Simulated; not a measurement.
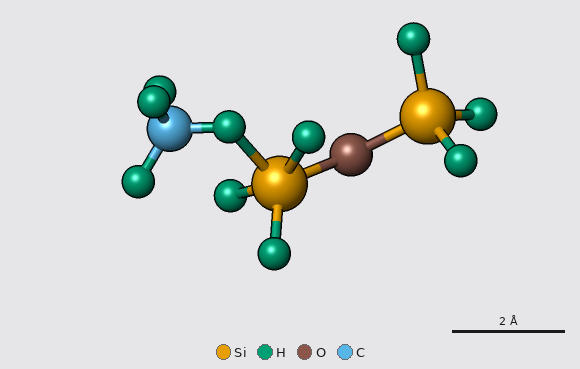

This is the input geometry for a relaxation of CH10OSi2 (started from a transition state, displaced along its imaginary mode). A ball-and-stick model, seen at a tilt.

All numbers below come from RKS PBE0-D4/def2-TZVP.

Input
```yaml
crystal:
  periodic: [false, false, false]
  atoms:
    - {symbol: Si, position_ang: [-0.172229, 0.740908, 0.283420]}
    - {symbol: H, position_ang: [1.031886, -0.287456, 0.124808]}
    - {symbol: O, position_ang: [-1.020532, -0.400893, 1.084904]}
    - {symbol: Si, position_ang: [-0.403363, -1.781979, 1.753840]}
    - {symbol: H, position_ang: [-1.427048, 1.468148, -0.214787]}
    - {symbol: H, position_ang: [0.694997, 1.783343, 0.872220]}
    - {symbol: H, position_ang: [0.690767, 0.405709, -1.116032]}
    - {symbol: C, position_ang: [0.372995, 1.059598, -1.937430]}
    - {symbol: H, position_ang: [0.773193, -1.521320, 2.612544]}
    - {symbol: H, position_ang: [-1.511848, -2.325296, 2.586586]}
    - {symbol: H, position_ang: [-0.050889, -2.773529, 0.708074]}
    - {symbol: H, position_ang: [0.286119, 2.165662, -1.836209]}
    - {symbol: H, position_ang: [-0.522871, 0.663256, -2.403817]}
    - {symbol: H, position_ang: [1.258822, 0.804048, -2.518222]}
basis:
  gaussian: {orbitals: def2-TZVP}
hamiltonian: {xc: pbe0, dispersion: d4}
relax: {f_tol: 0.005, max_steps: 200}
```

Launched with:
```bash
dft run in.yaml --threads 8 --pin off --events-out ev --progress --plain --max-ram 19148MiB
```

Predict the outcome.

Answer. The largest move after the best rigid fit is that of H14, 1.95 Å. By element the largest moves are H 1.95 Å, C 1.14 Å, Si 0.97 Å, O 0.87 Å. Near-neighbour distances that change, for instance: Si1–H7 1.678 → 3.497 Å, Si1–C8 2.309 → 3.695 Å, Si1–H2 1.591 → 1.487 Å, Si1–H5 1.534 → 1.484 Å. Bonds break, among them: Si1–H7 (1.68 → 3.50 Å). Bond angles that change, for instance: H2–Si1–H5 153.3° → 109.6°, Si1–O3–Si4 126.1° → 147.9°, H2–Si1–O3 89.4° → 110.0°. Among other motions, groups turn about O3–Si4 by about 65°. The energy falls by 55.4 kcal/mol in 44 accepted moves (46 points after the start). The largest force component goes from 1.8 to 0.0029 eV/Å. The line search rejected the trial steps at points 13, 14 of the run, counted from 0.

History of the run:

```csv
step,"E − E(0), kcal/mol","largest force component, eV/Å",note
0,0.00,1.8447,
1,-13.89,1.2701,
2,-27.91,1.1359,
3,-40.01,0.8793,
4,-47.55,0.4950,
5,-51.06,0.3706,
6,-53.02,0.2213,
7,-54.10,0.1416,
8,-54.57,0.1485,
9,-54.72,0.2226,
10,-54.79,0.2016,
12,-55.00,0.0079,
14,-54.89,0.3439,rejected
16,-55.04,0.0810,
18,-55.09,0.1063,
19,-55.13,0.0058,
21,-55.22,0.1669,
23,-55.27,0.0845,
25,-55.30,0.0379,
27,-55.32,0.0666,
29,-55.35,0.0649,
31,-55.38,0.0626,
33,-55.40,0.0407,
35,-55.41,0.0131,
37,-55.41,0.0172,
38,-55.41,0.0086,
40,-55.42,0.0053,
42,-55.42,0.0068,
44,-55.42,0.0063,
46,-55.42,0.0029,
```

Final geometry:

```xyz
14

Si   -0.2025    0.0859    0.4089
H     0.3802   -0.8829   -0.5571
O    -0.5978   -0.6790    1.7978
Si   -0.5819   -2.0598    2.6690
H    -1.4246    0.6934   -0.1730
H     0.7898    1.1499    0.7016
H     1.5389    1.2562   -2.3886
C     0.6745    1.8251   -2.7306
H     0.2492   -1.8666    3.8839
H    -1.9699   -2.3988    3.0706
H    -0.0167   -3.1713    1.8578
H     0.3831    2.5440   -1.9649
H    -0.1546    1.1463   -2.9298
H     0.9323    2.3578   -3.6455
```

After the run, drawn alike:

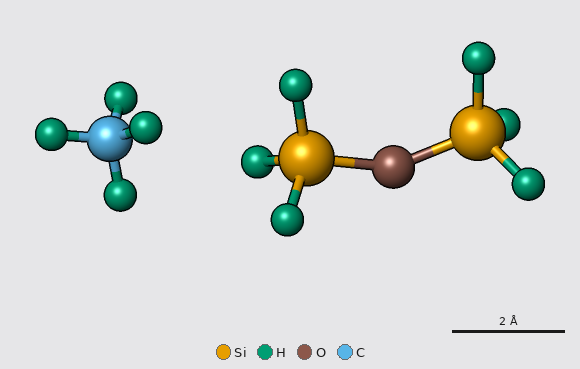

Run time: the PBE0-D4/def2-TZVP run behind this (14 atoms in its input) took 72 s on 8 threads of Arm Neoverse V1. The host was shared, and the program was a development build.
